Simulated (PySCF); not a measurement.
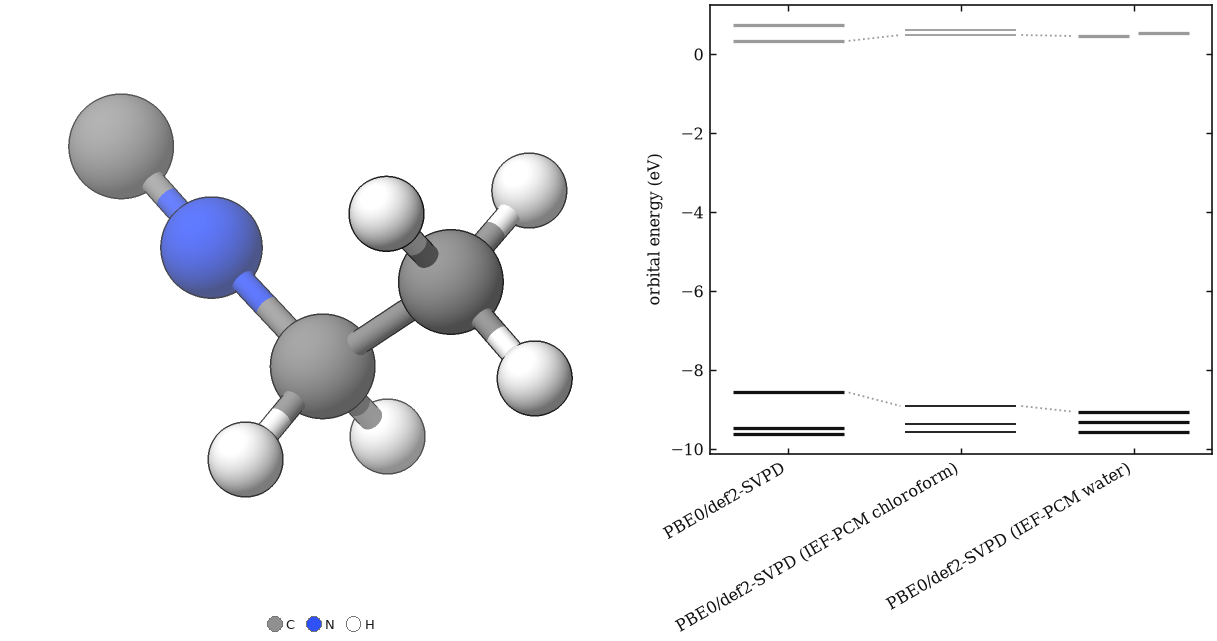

Frontier orbital energies of C₃H₅N (ethyl isocyanide), SMILES [C-]#[N+]CC at one geometry, PySCF, at a PBE0-D3(BJ)/def2-SVP geometry (no frequency check). Empty levels are grey, levels within 0.1 eV stand side by side; all columns show the same few orbitals around the gap. Dotted lines join the HOMOs and the LUMOs.

How do the frontier levels move from column to column?

The separation grows from 8.91 eV (PBE0/def2-SVPD) to 9.52 eV (PBE0/def2-SVPD (IEF-PCM water)).

| level | HOMO (eV) | LUMO (eV) | separation (eV) |
| --- | --- | --- | --- |
| PBE0/def2-SVPD | −8.57 | 0.34 | 8.91 |
| PBE0/def2-SVPD (IEF-PCM chloroform) | −8.91 | 0.49 | 9.40 |
| PBE0/def2-SVPD (IEF-PCM water) | −9.05 | 0.46 | 9.52 |

Caveats, for all or some of the runs: empty levels above zero depend strongly on the basis.

Timing: 3 timed runs behind this (TDDFT PBE0/def2-SVPD; inputs of 9 atoms) took 11 to 12 s of wall time each, on one thread of Arm Neoverse N1. The hosts were shared with other jobs, which can slow a run.
